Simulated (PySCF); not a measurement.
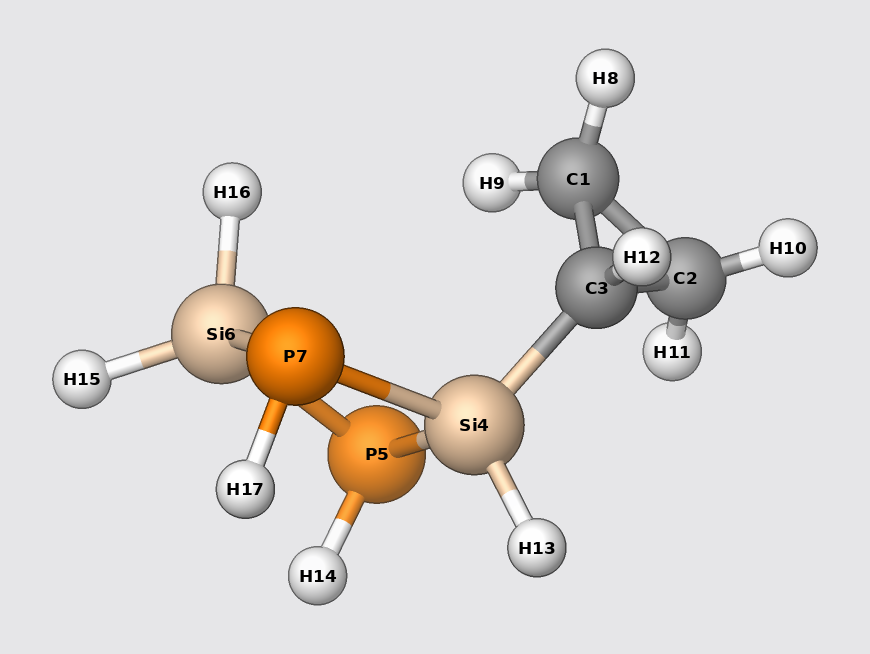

The computed structure is the end point of a PBE0-D3(BJ)/def2-SVP optimisation. No frequency run is at hand to confirm it as a minimum. Properties computed with B3LYP/pcJ-1 indirect spin-spin coupling, non-relativistic, gas phase (PySCF 2.14.0). Isotopes: 13C, 1H, 31P, 29Si.

Give the spin–spin coupling constants of these pairs, with the number of bonds between them: Si4/P7, P5/Si6, P5/H14, Si6/H16, P7/H17, C1/Si4, P7/H15, P7/H16, C1/P5, Si4/H10, Si4/H11, P5/H12, P5/H17.

```
    pair  bonds apart  J (Hz)
 Si4, P7            1    44.7
 P5, Si6            1    48.7
 P5, H14            1   139.8
Si6, H16            1  −219.9
 P7, H17            1   131.4
 C1, Si4            2     2.0
 P7, H15            2     5.5
 P7, H16            2    43.5
  C1, P5            3     7.8
Si4, H10            3    −5.3
Si4, H11            3   −10.5
 P5, H12            3     6.9
 P5, H17            3    −2.4
```

Timing: the B3LYP/pcJ-1 indirect spin-spin coupling run behind this (17 atoms in its input) took 2.8 min (wall time) on one thread (processor not recorded).
